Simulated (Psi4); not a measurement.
# Interaction calculation, with input and output: C₃HN₂O (charge +1) (part 1 of 2)

System: C₃HN₂O, charge +1.
Method: B97-3c/def2-mTZVP, RKS (Psi4 1.11).

The geometry comes from this level: GFN2-xTB.

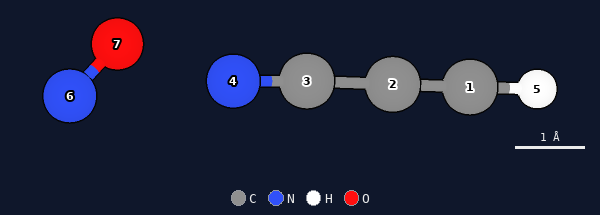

Fig. 1: The input geometry (ball-and-stick view, seen at a tilt; atoms are numbered from 1 in the order of the input). Bond lengths as drawn: C–C 1.21 to 1.35 Å, C–H 1.06 Å, C–N 1.15 Å and N–O 1.08 Å.

The input (calc.py)
```python
import psi4

psi4.set_memory('1600 MB')
psi4.set_num_threads(1)
psi4.core.set_output_file('run.log', False)

geom = psi4.geometry("""
0 1
C      0.359400     1.969220     1.664720
C      0.196390     1.056580     0.887510
C      0.011750     0.040180     0.024430
N     -0.114170    -0.817430    -0.737370
H      0.495860     2.765210     2.346110
--
1 1
N     -0.224360    -2.658900    -2.548690
O     -0.724880    -2.354860    -1.636710
units angstrom
symmetry c1
no_reorient
no_com
""")

energy_value = psi4.energy("b97-3c", bsse_type='nocp')
print(f'b97-3c energy: {energy_value:.10f} Eh')
for k, v in sorted(psi4.core.scalar_variables().items()):
    print(f'{k:45s} {v:18.10f}')
```

Command:
```bash
python calc.py
```

Output
```
Psi4 1.11 release

   => Loading Basis Set <=

    Name: DEF2-MTZVP
    Role: ORBITAL
    Keyword: BASIS

   => B973C: Empirical Dispersion <=

        s6 =       1.000000
        s8 =       1.500000
        a1 =       0.370000
        a2 =       4.100000
        s9 =       1.000000

         ---------------------------------------------------------
                                   SCF
                              RKS Reference
                        1 Threads,   1525 MiB Core
         ---------------------------------------------------------

  ==> Geometry <==

    Molecular point group: c1
    Full point group: C1

    Geometry (in Bohr), charge = 0, multiplicity = 1:

       Center              X                  Y                   Z               Mass
    ------------   -----------------  -----------------  -----------------  -----------------
         C            0.679167569489     3.721286480774     3.145864875572    12.000000000000
         C            0.371123313779     1.996646829636     1.677150833605    12.000000000000
         C            0.022204281974     0.075929195721     0.046166009245    12.000000000000
         N           -0.215750031743    -1.544718826733    -1.393427353129    14.003074004430
         H            0.937039596569     5.225489579377     4.433505360198     1.007825032230

  Running in c1 symmetry.

  Rotational constants: A =    468.59833  B =      0.12460  C =      0.12456 [cm^-1]
  Rotational constants: A = 14048224.39339  B =   3735.32391  C =   3734.33335 [MHz]
  Nuclear repulsion =   77.556941869256775

  Charge       = 0
  Multiplicity = 1
  Electrons    = 26
  Nalpha       = 13
  Nbeta        = 13

  ==> Algorithm <==

  SCF Algorithm Type is DF.
  DIIS enabled.
  MOM disabled.
  Fractional occupation disabled.
  Guess Type is SAD.
  Energy threshold   = 1.00e-06
  Density threshold  = 1.00e-06
  Integral threshold = 1.00e-12

  ==> Primary Basis <==

  Basis Set: DEF2-MTZVP
    Blend: DEF2-MTZVP
    Number of shells: 39
    Number of basis functions: 79
    Number of Cartesian functions: 83
    Spherical Harmonics?: true
    Max angular momentum: 2

  ==> DFT Potential <==

   => LibXC <=

    Version 7.1.2

   => Composite Functional: B973C <=

    Deriv               =              1
    GGA                 =           TRUE
    Meta                =          FALSE

    Exchange Hybrid     =          FALSE
    MP2 Hybrid          =          FALSE

   => Exchange-Correlation Functionals <=

   => LibXC Density Thresholds  <==

    XC_GGA_XC_B97_3C:  1.00E-14

   => Molecular Quadrature <=

    Radial Scheme          =       TREUTLER
    Pruning Scheme         =           NONE
    Nuclear Scheme         =       TREUTLER

    Blocking Scheme        =         OCTREE
    BS radius alpha        =              1
    Pruning alpha          =              1
    Radial Points          =             75
    Spherical Points       =            302
    Total Points           =         108152
    Total Blocks           =            861
    Max Points             =            256
    Max Functions          =             76
    Weights Tolerance      =       1.00E-15

   => Loading Basis Set <=

    Name: (DEF2-MTZVP AUX)
    Role: JKFIT
    Keyword: DF_BASIS_SCF

  ==> Integral Setup <==

  DFHelper Memory: AOs need 0.017 GiB; user supplied 0.917 GiB.
  SCF_SUBTYPE=INCORE selected. In-core MEM_DF algorithm will be used.
  Using in-core AOs.

  ==> MemDFJK: Density-Fitted J/K Matrices <==

    J tasked:                   Yes
    K tasked:                    No
    wK tasked:                   No
    Memory [MiB]:               939
    Algorithm:                 Core
    Schwarz Cutoff:           1E-12
    Mask sparsity (%):       1.9548
    Fitting Condition:        1E-10

   => Auxiliary Basis Set <=

  Basis Set: (DEF2-MTZVP AUX)
    Blend: DEF2-UNIVERSAL-JKFIT
    Number of shells: 106
    Number of basis functions: 320
    Number of Cartesian functions: 380
    Spherical Harmonics?: true
    Max angular momentum: 4

  Cached 100.0% of DFT collocation blocks in 0.200 [GiB].

  Minimum eigenvalue in the overlap matrix is 2.8425665194E-05.
  Reciprocal condition number of the overlap matrix is 4.5211173759E-06.
    Using symmetric orthogonalization.

  ==> Pre-Iterations <==

  SCF Guess: Superposition of Atomic Densities via on-the-fly atomic UHF (no occupation information).

   -------------------------
    Irrep   Nso     Nmo
   -------------------------
     A         79      79
   -------------------------
    Total      79      79
   -------------------------

  ==> Iterations <==

                           Total Energy        Delta E     RMS |[F,P]|

   @DF-RKS iter SAD:  -168.79340757611516   -1.68793e+02   0.00000e+00
   @DF-RKS iter   1:  -169.18579949566038   -3.92392e-01   9.69219e-03 ADIIS/DIIS
   @DF-RKS iter   2:  -168.99812906251913    1.87670e-01   1.17490e-02 ADIIS/DIIS
   @DF-RKS iter   3:  -169.25846300451011   -2.60334e-01   7.87224e-03 ADIIS/DIIS
   @DF-RKS iter   4:  -169.48000480994918   -2.21542e-01   1.14457e-03 ADIIS/DIIS
   @DF-RKS iter   5:  -169.48374737705035   -3.74257e-03   4.63640e-04 ADIIS/DIIS
   @DF-RKS iter   6:  -169.48425556011921   -5.08183e-04   2.21809e-04 ADIIS/DIIS
   @DF-RKS iter   7:  -169.48432175313076   -6.61930e-05   1.49676e-04 ADIIS/DIIS
   @DF-RKS iter   8:  -169.48439935069970   -7.75976e-05   8.48119e-06 DIIS
   @DF-RKS iter   9:  -169.48439967344473   -3.22745e-07   1.27633e-06 DIIS
   @DF-RKS iter  10:  -169.48439967873810   -5.29337e-09   1.10725e-07 DIIS
  Energy and wave function converged.

  ==> Post-Iterations <==

   Electrons on quadrature grid:
      Ntotal   =   26.0000000524 ; deviation = 5.242e-08

    Orbital Energies [Eh]
    ---------------------

    Doubly Occupied:

       1A    -14.014637     2A     -9.958899     3A     -9.956380
       4A     -9.954406     5A     -0.863322     6A     -0.750747
       7A     -0.635571     8A     -0.517939     9A     -0.370426
      10A     -0.370417    11A     -0.339072    12A     -0.284627
      13A     -0.284612

    Virtual:

      14A     -0.093829    15A     -0.093778    16A      0.034145
      17A      0.058420    18A      0.091130    19A      0.091712
      20A      0.111556    21A      0.157325    22A      0.178548
      23A      0.178572    24A      0.243637    25A      0.250846
      26A      0.250899    27A      0.336725    28A      0.346554
      29A      0.346852    30A      0.358645    31A      0.476294
      32A      0.497458    33A      0.497840    34A      0.523893
      35A      0.617330    36A      0.692092    37A      0.795974
      38A      1.016489    39A      1.167958    40A      1.208101
      41A      1.208163    42A      1.342103    43A      1.342342
      44A      1.345185    45A      1.345193    46A      1.384856
      47A      1.385676    48A      1.406673    49A      1.461244
      50A      1.461363    51A      1.469304    52A      1.469305
      53A      1.498639    54A      1.695868    55A      1.741530
      56A      1.743297    57A      1.756194    58A      1.756758
      59A      1.768411    60A      1.931257    61A      1.931258
      62A      2.004510    63A      2.059295    64A      2.061193
      65A      2.154368    66A      2.219765    67A      2.326364
      68A      2.328631    69A      2.417249    70A      2.740017
      71A      3.011249    72A      3.011521    73A      3.331773
      74A      3.633997    75A      3.904759    76A     21.188917
      77A     21.854085    78A     22.865952    79A     31.632747

    Final Occupation by Irrep:
              A
    DOCC [    13 ]
    NA   [    13 ]
    NB   [    13 ]

  @DF-RKS Final Energy:  -169.48439967873810

   => Energetics <=

    Nuclear Repulsion Energy =             77.5569418692567751
    One-Electron Energy =                -380.8499114528807468
    Two-Electron Energy =                 157.1086223452502963
    DFT Exchange-Correlation Energy =     -23.2706918948046635
    Empirical Dispersion Energy =          -0.0293605455597628
    VV10 Nonlocal Energy =                  0.0000000000000000
    Total Energy =                       -169.4843996787381002

Computation Completed

Properties will be evaluated at   0.000000,   0.000000,   0.000000 [a0]

Properties computed using the SCF density matrix

 Multipole Moments:

 ------------------------------------------------------------------------------------
     Multipole            Electronic (a.u.)      Nuclear  (a.u.)        Total (a.u.)
 ------------------------------------------------------------------------------------

 L = 1.  Multiply by 2.5417464519 to convert [e a0] to [Debye]
 Dipole X            :         -5.6767244            5.8617604            0.1850359
 Dipole Y            :        -28.0430739           29.1756328            1.1325589
 Dipole Z            :        -22.9112981           23.8946042            0.9833061
 Magnitude           :                                                    1.5112309

 ------------------------------------------------------------------------------------

	total time  =          3 seconds =       0.05 minutes

    Psi4 run time: 0:00:03.35

    -----------------------------------------------------------------------
                               Psi4 1.11 release

    h
    h
    h

    -----------------------------------------------------------------------

    Memory:     1.5 GiB
    Threads:    1
                ecpint, einsums, f̶o̶r̶t̶e̶, gauxc, gcp, g̶d̶m̶a̶, geometric, g̶p̶u̶_̶d̶f̶c̶c̶,
                i̶n̶t̶e̶g̶r̶a̶t̶o̶r̶x̶x̶, i̶p̶i̶, libefp, m̶d̶i̶, m̶p̶2̶d̶, m̶r̶c̶c̶, ooo,
                o̶p̶e̶n̶f̶e̶r̶m̶i̶o̶n̶p̶s̶i̶4̶, pcmsolver, p̶s̶i̶4̶f̶o̶c̶k̶c̶i̶, p̶s̶i̶x̶a̶s̶,
                p̶y̶e̶i̶n̶s̶u̶m̶s̶, r̶e̶s̶p̶, s̶i̶m̶i̶n̶t̶, s̶n̶s̶m̶p̶2̶,
                v̶2̶r̶d̶m̶_̶c̶a̶s̶s̶c̶f̶

  ==> Geometry <==

    Molecular point group: c1
    Full point group: C1

    Geometry (in Bohr), charge = 1, multiplicity = 1:

       Center              X                  Y                   Z               Mass
    ------------   -----------------  -----------------  -----------------  -----------------
         N           -0.423978953508    -5.024592794980    -4.816326078693    14.003074004430
         O           -1.369824673822    -4.450040463796    -3.092933646798    15.994914619570

  Running in c1 symmetry.

  Rotational constants: A =      3.56984  B =      0.05173  C =      0.05099 [cm^-1]
  Rotational constants: A = 107021.17711  B =   1550.75606  C =   1528.60628 [MHz]
  Nuclear repulsion =   27.342081280675199

  Charge       = 1
  Multiplicity = 1
  Electrons    = 14
  Nalpha       = 7
  Nbeta        = 7

  ==> Primary Basis <==

  Basis Set: DEF2-MTZVP
    Blend: DEF2-MTZVP
    Number of shells: 19
    Number of basis functions: 43
    Number of Cartesian functions: 46
    Spherical Harmonics?: true
    Max angular momentum: 2

   => Molecular Quadrature <=

    Radial Scheme          =       TREUTLER
    Pruning Scheme         =           NONE
    Nuclear Scheme         =       TREUTLER

    Blocking Scheme        =         OCTREE
    BS radius alpha        =              1
    Pruning alpha          =              1
    Radial Points          =             75
    Spherical Points       =            302
    Total Points           =          43238
    Total Blocks           =            386
    Max Points             =            256
    Max Functions          =             43
    Weights Tolerance      =       1.00E-15

  ==> Integral Setup <==

  DFHelper Memory: AOs need 0.003 GiB; user supplied 1.067 GiB.
  SCF_SUBTYPE=INCORE selected. In-core MEM_DF algorithm will be used.
  Using in-core AOs.

  ==> MemDFJK: Density-Fitted J/K Matrices <==

    J tasked:                   Yes
    K tasked:                    No
    wK tasked:                   No
    Memory [MiB]:              1092
    Algorithm:                 Core
    Schwarz Cutoff:           1E-12
    Mask sparsity (%):       0.1082
    Fitting Condition:        1E-10

   => Auxiliary Basis Set <=

  Basis Set: (DEF2-MTZVP AUX)
    Blend: DEF2-UNIVERSAL-JKFIT
    Number of shells: 50
    Number of basis functions: 154
    Number of Cartesian functions: 186
    Spherical Harmonics?: true
    Max angular momentum: 4

  Cached 100.0% of DFT collocation blocks in 0.051 [GiB].

  Minimum eigenvalue in the overlap matrix is 2.6561679704E-03.
  Reciprocal condition number of the overlap matrix is 5.7261931716E-04.
    Using symmetric orthogonalization.

  ==> Pre-Iterations <==

  SCF Guess: Superposition of Atomic Densities via on-the-fly atomic UHF (no occupation information).
```

Run time: the Psi4 run behind this (7 atoms in its input) took 14 s on one thread of Intel Xeon Platinum 8488C (Sapphire Rapids). The host was shared with other jobs, which can slow a run.
